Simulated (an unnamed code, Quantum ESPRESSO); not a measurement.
# Thickness dependence of honeycomb GeSe, part 2 of 7

Aim: screening, gap and ionisation potential of honeycomb GeSe against the number of layers.

Quantum ESPRESSO 7.5; plane-wave DFT, PBE, SG15 norm-conserving pseudopotentials; geometry by the unnamed code with PAW datasets.

So far. Step 2 (Geometry from the unnamed code, 1 layer): Little changed from the start: no atom moved by 0.005 Å and no cell edge by 0.1 %.

## Step 3: Ground state, 1 layer: no field

The zero-field run is the reference. tefield and dipfield are on already, so that all runs share k-points and boundary.

Level of this step: plane-wave DFT, PBE, SG15 norm-conserving pseudopotentials (Quantum ESPRESSO 7.5).

n1.f0.in

```
&control
  prefix = 'n1.f0'
  outdir = './out'
  pseudo_dir = './pseudo'
  calculation = 'scf'
  tprnfor = .true.
  tefield = .true.
  dipfield = .true.
/
&system
  ibrav = 0
  nat = 2
  ntyp = 2
  ecutwfc = 60
  ecutrho = 240
  occupations = 'smearing'
  smearing = 'fd'
  degauss = 0.004
  edir = 3
  emaxpos = 0.97
  eopreg = 0.04
  eamp = 0.0
  nbnd = 14
/
&electrons
  conv_thr = 1e-09
  mixing_beta = 0.4
  electron_maxstep = 120
  mixing_mode = 'plain'
/
ATOMIC_SPECIES
  Se  78.9710  Se_ONCV_PBE-1.2.upf
  Ge  72.6300  Ge_ONCV_PBE-1.2.upf
CELL_PARAMETERS angstrom
  3.67023076241959 0.00000000000000 -0.00000000000000
  -1.83511538120980 3.17851307800650 -0.00000000000000
  -0.00000000000000 -0.00000000000000 18.45000000000000
ATOMIC_POSITIONS crystal
  Se  0.666666666667 0.333333333333 0.460907443131
  Ge  0.333333333333 0.666666666667 0.539092556869
K_POINTS automatic
  12 12 1 0 0 0
```

Started as:

```
$ OMP_NUM_THREADS=1 mpirun -n 4 pw.x -nk 4 -in n1.f0.in > n1.f0.out
```

Log:

```text
Program PWSCF v.7.5 starts
[citation notice left out]

     Parallel version (MPI & OpenMP), running on       4 processor cores
     Number of MPI processes:                 4
     Threads/MPI process:                     1

     MPI processes distributed on     1 nodes
[...]
Current dimensions of program PWSCF are:
     Max number of different atomic species (ntypx) = 10
     Max number of k-points (npk) =  40000
     Max angular momentum in pseudopotentials (lmaxx) =  4
     Presently no symmetry can be used with electric field

     K-points division:     npool     =       4
     Subspace diagonalization in iterative solution of the eigenvalue problem:
     a serial algorithm will be used

     G-vector sticks info
     --------------------
     sticks:   dense  smooth     PW     G-vecs:    dense   smooth      PW
     Sum         805     805    253                91095    91095   15961

     Using Slab Decomposition

     bravais-lattice index     =            0
     lattice parameter (alat)  =       6.9357  a.u.
     unit-cell volume          =    1452.4806 (a.u.)^3
     number of atoms/cell      =            2
     number of atomic types    =            2
     number of electrons       =        20.00
     number of Kohn-Sham states=           14
     kinetic-energy cutoff     =      60.0000  Ry
     charge density cutoff     =     240.0000  Ry
     scf convergence threshold =      1.0E-09
     mixing beta               =       0.4000
     number of iterations used =            8  plain     mixing
     Exchange-correlation= PBE
                           (   1   4   3   4   0   0   0)

     celldm(1)=   6.935731  celldm(2)=   0.000000  celldm(3)=   0.000000
     celldm(4)=   0.000000  celldm(5)=   0.000000  celldm(6)=   0.000000

     crystal axes: (cart. coord. in units of alat)
               a(1) = (   1.000000   0.000000  -0.000000 )
               a(2) = (  -0.500000   0.866025  -0.000000 )
               a(3) = (  -0.000000  -0.000000   5.026932 )

     reciprocal axes: (cart. coord. in units 2 pi/alat)
               b(1) = (  1.000000  0.577350  0.000000 )
               b(2) = (  0.000000  1.154701  0.000000 )
               b(3) = (  0.000000  0.000000  0.198928 )

     PseudoPot. # 1 for Se read from file:
     ./pseudo/Se_ONCV_PBE-1.2.upf
     Pseudo is Norm-conserving, Zval =  6.0
     Generated using ONCVPSP code by D. R. Hamann
     Using radial grid of  602 points,  6 beta functions with:
                l(1) =   0
                l(2) =   0
                l(3) =   1
                l(4) =   1
                l(5) =   2
                l(6) =   2

     PseudoPot. # 2 for Ge read from file:
     ./pseudo/Ge_ONCV_PBE-1.2.upf
     Pseudo is Norm-conserving, Zval = 14.0
     Generated using ONCVPSP code by D. R. Hamann
     Using radial grid of  602 points,  6 beta functions with:
                l(1) =   0
                l(2) =   0
                l(3) =   1
                l(4) =   1
                l(5) =   2
                l(6) =   2

     atomic species   valence    mass     pseudopotential
     Se                6.00    78.97100     Se( 1.00)
     Ge               14.00    72.63000     Ge( 1.00)

     No symmetry found

   Cartesian axes

     site n.     atom                  positions (alat units)
         1        Se     tau(   1) = (   0.5000000   0.2886751   2.3169503  )
         2        Ge     tau(   2) = (  -0.0000000   0.5773503   2.7099816  )

     number of k points=    74  Fermi-Dirac smearing, width (Ry)=  0.0040
                       cart. coord. in units 2pi/alat
        k(    1) = (   0.0000000   0.0000000   0.0000000), wk =   0.0138889
        k(    2) = (   0.0000000   0.0962250   0.0000000), wk =   0.0277778
        k(    3) = (   0.0000000   0.1924501   0.0000000), wk =   0.0277778
        k(    4) = (   0.0000000   0.2886751   0.0000000), wk =   0.0277778
        k(    5) = (   0.0000000   0.3849002   0.0000000), wk =   0.0277778
        k(    6) = (   0.0000000   0.4811252   0.0000000), wk =   0.0277778
        k(    7) = (   0.0000000  -0.5773503   0.0000000), wk =   0.0138889
        k(    8) = (   0.0833333   0.0481125   0.0000000), wk =   0.0277778
        k(    9) = (   0.0833333   0.1443376   0.0000000), wk =   0.0277778
        k(   10) = (   0.0833333   0.2405626   0.0000000), wk =   0.0277778
[...]
k(   74) = (  -0.5000000  -0.8660254   0.0000000), wk =   0.0138889

     Dense  grid:    91095 G-vectors     FFT dimensions: (  36,  36, 180)

     Initial potential from superposition of free atoms

     starting charge      19.9282, renormalised to      20.0000

     negative rho (up, down):  2.445E-04 0.000E+00

     Adding external electric field

     Computed dipole along edir(3) :
        Dipole                0.0098 Ry au,          0.0250 Debye
        Dipole field          0.0001 Ry au,

        Potential amp.       -0.0057 Ry
        Total length         33.4708 bohr

     Starting wfcs are random

     Self-consistent Calculation

     iteration #  1     ecut=    60.00 Ry     beta= 0.40
     Davidson diagonalization with overlap
     ethr =  1.00E-02,  avg # of iterations = 11.8

     Threshold (ethr) on eigenvalues was too large:
     Diagonalizing with lowered threshold

     Davidson diagonalization with overlap
     ethr =  3.36E-04,  avg # of iterations =  3.7

     negative rho (up, down):  2.739E-05 0.000E+00

     Adding external electric field

     Computed dipole along edir(3) :
        Dipole                0.2803 Ry au,          0.7125 Debye
        Dipole field          0.0024 Ry au,

        Potential amp.       -0.1623 Ry
        Total length         33.4708 bohr

     total energy              =    -160.49161984 Ry
     estimated scf accuracy    <       0.06208554 Ry

     iteration #  2     ecut=    60.00 Ry     beta= 0.40
[...]
negative rho (up, down):  1.950E-05 0.000E+00

[...]
Dipole                0.0247 Ry au,          0.0628 Debye
[...]
total energy              =    -160.49112838 Ry
     estimated scf accuracy    <       0.14195767 Ry

     iteration #  3     ecut=    60.00 Ry     beta= 0.40
[...]
negative rho (up, down):  7.043E-06 0.000E+00

[...]
Dipole                0.0539 Ry au,          0.1370 Debye
[...]
total energy              =    -160.51014520 Ry
     estimated scf accuracy    <       0.00650414 Ry

     iteration #  4     ecut=    60.00 Ry     beta= 0.40
[...]
negative rho (up, down):  6.978E-07 0.000E+00

[...]
Dipole                0.0567 Ry au,          0.1442 Debye
[...]
total energy              =    -160.51073352 Ry
     estimated scf accuracy    <       0.00062774 Ry

     iteration #  5     ecut=    60.00 Ry     beta= 0.40
[...]
negative rho (up, down):  1.417E-08 0.000E+00

[...]
Dipole                0.0568 Ry au,          0.1445 Debye
[...]
total energy              =    -160.51076450 Ry
     estimated scf accuracy    <       0.00004562 Ry

     iteration #  6     ecut=    60.00 Ry     beta= 0.40
[...]
Dipole                0.0571 Ry au,          0.1451 Debye
[...]
total energy              =    -160.51077040 Ry
     estimated scf accuracy    <       0.00000208 Ry

     iteration #  7     ecut=    60.00 Ry     beta= 0.40
[...]
Dipole                0.0572 Ry au,          0.1454 Debye
[...]
total energy              =    -160.51077073 Ry
     estimated scf accuracy    <       0.00000044 Ry

     iteration #  8     ecut=    60.00 Ry     beta= 0.40
[...]
Dipole                0.0571 Ry au,          0.1452 Debye
[...]
total energy              =    -160.51077080 Ry
     estimated scf accuracy    <       0.00000002 Ry

     iteration #  9     ecut=    60.00 Ry     beta= 0.40
[...]
Dipole                0.0571 Ry au,          0.1452 Debye
[...]
total energy              =    -160.51077081 Ry
     estimated scf accuracy    <          2.5E-09 Ry

     iteration # 10     ecut=    60.00 Ry     beta= 0.40
[...]
Dipole                0.0571 Ry au,          0.1452 Debye
[...]
End of self-consistent calculation

          k = 0.0000 0.0000 0.0000 ( 11479 PWs)   bands (ev):

   -26.5946 -26.5946 -26.5076 -26.5076 -26.4827 -16.2078  -9.2258  -3.1471
    -2.9836  -2.9836  -0.4188   1.6882   1.6882   2.4023

          k = 0.0000 0.0962 0.0000 ( 11463 PWs)   bands (ev):

   -26.5948 -26.5937 -26.5083 -26.5077 -26.4822 -16.1376  -9.2060  -3.6644
    -3.1160  -3.0326   0.0191   1.4496   1.8095   2.5241

          k = 0.0000 0.1925 0.0000 ( 11447 PWs)   bands (ev):

   -26.5955 -26.5911 -26.5101 -26.5081 -26.4807 -15.9335  -9.1817  -4.7007
    -3.4359  -2.9628   0.0675   1.5466   2.0507   2.8630

          k = 0.0000 0.2887 0.0000 ( 11411 PWs)   bands (ev):

   -26.5965 -26.5877 -26.5127 -26.5086 -26.4787 -15.6193  -9.2639  -5.5394
    -3.8039  -2.9673  -0.4126   1.7824   2.2106   3.2630

          k = 0.0000 0.3849 0.0000 ( 11395 PWs)   bands (ev):

   -26.5975 -26.5843 -26.5151 -26.5091 -26.4766 -15.2470  -9.5646  -5.9069
    -4.1188  -3.2196  -0.6228   1.4882   2.2370   3.8229

          k = 0.0000 0.4811 0.0000 ( 11372 PWs)   bands (ev):

   -26.5983 -26.5817 -26.5169 -26.5095 -26.4751 -14.9172  -9.9601  -5.8634
    -4.3250  -3.6455  -0.5236   1.0819   2.2037   4.0305

[...]
the Fermi energy is    -1.7508 ev

!    total energy              =    -160.51077081 Ry
     estimated scf accuracy    <          2.3E-10 Ry
     smearing contrib. (-TS)   =      -0.00000000 Ry
     internal energy E=F+TS    =    -160.51077081 Ry

     The total energy is F=E-TS. E is the sum of the following terms:
     one-electron contribution =    -565.29169508 Ry
     hartree contribution      =     284.01941169 Ry
     xc contribution           =     -21.45805001 Ry
     ewald contribution        =     142.21953437 Ry
     electric field correction =       0.00002823 Ry

     convergence has been achieved in  10 iterations

     Forces acting on atoms (cartesian axes, Ry/au):

     atom    1 type  1   force =    -0.00000014    0.00000002   -0.00001555
     atom    2 type  2   force =     0.00000014   -0.00000002    0.00001555

     Total force =     0.000022     Total SCF correction =     0.000051
     SCF correction compared to forces is large: reduce conv_thr to get better values

[...]
=------------------------------------------------------------------------------=
   JOB DONE.
=------------------------------------------------------------------------------=
[key lines of the parts left out:]
Dipole field          0.0005 Ry au,
```

Numbers from this step:

```
free energy                          : -2183.8603 eV
Fermi energy                         : -1.751 eV
dipole along the normal              : 0.03023 e·Å
valence top, on the run's zero       : -2.920 eV
conduction bottom, on the run's zero : -0.6228 eV
gap by band count                    : 2.298 eV
```

The run needed 10 iterations to bring the estimated error under 1e-09 Ry.

## Step 4: Electrostatic potential, 1 layer

The vacuum level is read from the electrostatic potential (plot_num = 11), averaged over planes.

n1.f0.pot.in

```
&inputpp
  prefix = 'n1.f0'
  outdir = './out'
  filplot = 'n1.f0.pot.dat'
  plot_num = 11
/
```

Started as:

```
$ OMP_NUM_THREADS=1 mpirun -n 4 pp.x -in n1.f0.pot.in > n1.f0.pot.out
```

Log:

```text
[banner, memory and clock lines left out]
Program POST-PROC v.7.5 starts

          URL

     ./out/n1.f0.save/

     IMPORTANT: XC functional enforced from input :
     Exchange-correlation= PBE
                           (   1   4   3   4   0   0   0)
     Any further DFT definition will be discarded
     Please, verify this is what you really want

     Adding external electric field

     Computed dipole along edir(3) :
        Dipole                0.0571 Ry au,          0.1452 Debye
        Dipole field          0.0005 Ry au,

        Potential amp.       -0.0331 Ry
        Total length         33.4708 bohr

     Calling punch_plot, plot_num =  11

     Adding external electric field

     Computed dipole along edir(3) :
        Dipole                0.0571 Ry au,          0.1452 Debye
        Dipole field          0.0005 Ry au,

        Potential amp.       -0.0331 Ry
        Total length         33.4708 bohr

     Writing data to file  n1.f0.pot.dat
     Message from routine chdens:
     namelist plot not found or invalid, exiting
```

This step gave:

```
slope of the potential above                                          : 9.24e-5 eV/Å
upper vacuum line continued to the top atoms, over the valence top    : 5.594 eV
slope of the potential below                                          : -1.94e-5 eV/Å
lower vacuum line continued to the bottom atoms, over the valence top : 6.063 eV
vacuum level at the upper face over the valence top of the mesh       : 5.595 eV
vacuum level at the lower face over the valence top of the mesh       : 6.063 eV
```

Electrostatic potential energy of an electron, with the sawtooth; zero at the highest filled level of the SCF mesh. Table of potential energy, planar mean by z:

| z (Å) | potential energy, planar mean (eV) |
| --- | --- |
| 0 | 5.95 |
| 2 | 6.06 |
| 4 | 6.06 |
| 6 | 6.03 |
| 8 | -3.37 |
| 10 | -4.76 |
| 12 | 5.42 |
| 14 | 5.59 |
| 16 | 5.59 |
| 18 | 5.66 |

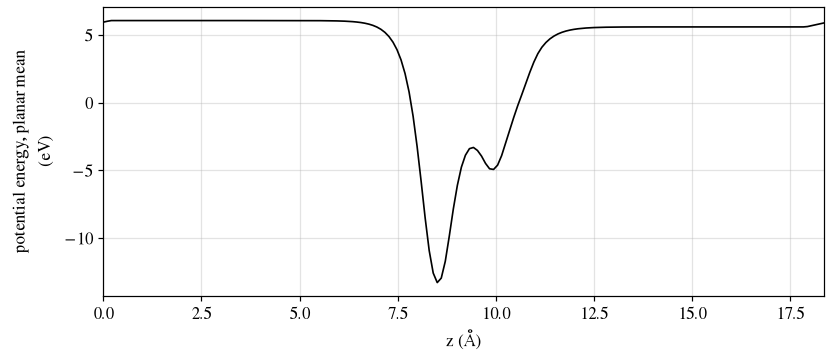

Potential energy, planar mean against z.

## Step 5: Ground state, 1 layer: field 0.1 V/Å

eamp is the field in Hartree atomic units (1 a.u. = 51.42 V/Å). With dipfield on, it is the field in the vacuum beside an isolated sheet. The run starts from the density of the one before.

n1.f1.in is the input of step 3 with these lines changed:

```diff
@@ -1,3 +1,3 @@
 &control
-  prefix = 'n1.f0'
+  prefix = 'n1.f1'
   outdir = './out'
@@ -21,3 +21,3 @@
   eopreg = 0.04
-  eamp = 0.0
+  eamp = 0.00194469
   nbnd = 14
@@ -29,2 +29,3 @@
   mixing_mode = 'plain'
+  startingpot = 'file'
 /
```

Started as:

```
$ cp -r out/n1.f0.save out/n1.f1.save
$ OMP_NUM_THREADS=1 mpirun -n 4 pw.x -nk 4 -in n1.f1.in > n1.f1.out
```

Log:

```text
[banner, memory and clock lines left out]
Program PWSCF v.7.5 starts
[...]
number of electrons       =        20.00
     number of Kohn-Sham states=           14
     kinetic-energy cutoff     =      60.0000  Ry
     charge density cutoff     =     240.0000  Ry
[...]
number of k points=    74  Fermi-Dirac smearing, width (Ry)=  0.0040
[...]
Dense  grid:    91095 G-vectors     FFT dimensions: (  36,  36, 180)
     The initial density is read from file :
[...]
Starting wfcs are random
[...]
estimated scf accuracy    <       0.00393592 Ry
[...]
estimated scf accuracy    <       0.01699302 Ry
[...]
estimated scf accuracy    <       0.00000283 Ry
[...]
estimated scf accuracy    <       0.00000084 Ry
[...]
estimated scf accuracy    <       0.00000002 Ry
[...]
estimated scf accuracy    <          2.0E-09 Ry
[...]
Computed dipole along edir(3) :
        Dipole                0.1056 Ry au,          0.2684 Debye
        Dipole field          0.0009 Ry au,
        E field amplitude [Ha a.u.]:  1.9447E-03
        Potential amp.        0.0690 Ry
        Total length         33.4708 bohr
[...]
the Fermi energy is    -1.7273 ev
!    total energy              =    -160.51108738 Ry
     estimated scf accuracy    <          2.6E-10 Ry
     smearing contrib. (-TS)   =      -0.00000000 Ry
     internal energy E=F+TS    =    -160.51108738 Ry
[...]
one-electron contribution =    -565.26984952 Ry
     hartree contribution      =     283.99847983 Ry
     xc contribution           =     -21.45893782 Ry
     ewald contribution        =     142.21953437 Ry
     electric field correction =      -0.00031424 Ry
     convergence has been achieved in   7 iterations
[...]
Total force =     0.000725     Total SCF correction =     0.000109
[...]
```

Read from the output:

* free energy: -2183.8646 eV
* Fermi energy: -1.727 eV
* dipole along the normal: 0.05588 e·Å
* valence top, on the run's zero: -2.895 eV
* conduction bottom, on the run's zero: -0.5964 eV
* gap by band count: 2.299 eV

## Step 6: Potential by pp.x, 1 layer

n1.f1.pot.in

```
&inputpp
  prefix = 'n1.f1'
  outdir = './out'
  filplot = 'n1.f1.pot.dat'
  plot_num = 11
/
```

Started as:

```
$ OMP_NUM_THREADS=1 mpirun -n 4 pp.x -in n1.f1.pot.in > n1.f1.pot.out
```

Numbers from this step:

```
slope of the potential above                                          : 0.1001 eV/Å
upper vacuum line continued to the top atoms, over the valence top    : 5.454 eV
slope of the potential below                                          : 0.09997 eV/Å
lower vacuum line continued to the bottom atoms, over the valence top : 6.177 eV
```

The slope in the vacuum is 0.100 eV/Å for an applied 0.10 V/Å, as it should be.

(Continued in part 3 of 7.)

[Logs are printed without paths, hosts, clocks, repeated set-up lines and the standing remarks that a program may print on its own settings, such as how far it seeks lower states.]

[Hosts, paths, dates, database ids (printed as entryN), source tags and the programs' standing remarks are cut or masked in the printed files.]

[Maps of the electrostatic potential energy from the unnamed code leave out the sawtooth potential of an applied field or a dipole correction, so their vacuum need not be flat; planar profiles and work functions include it.]
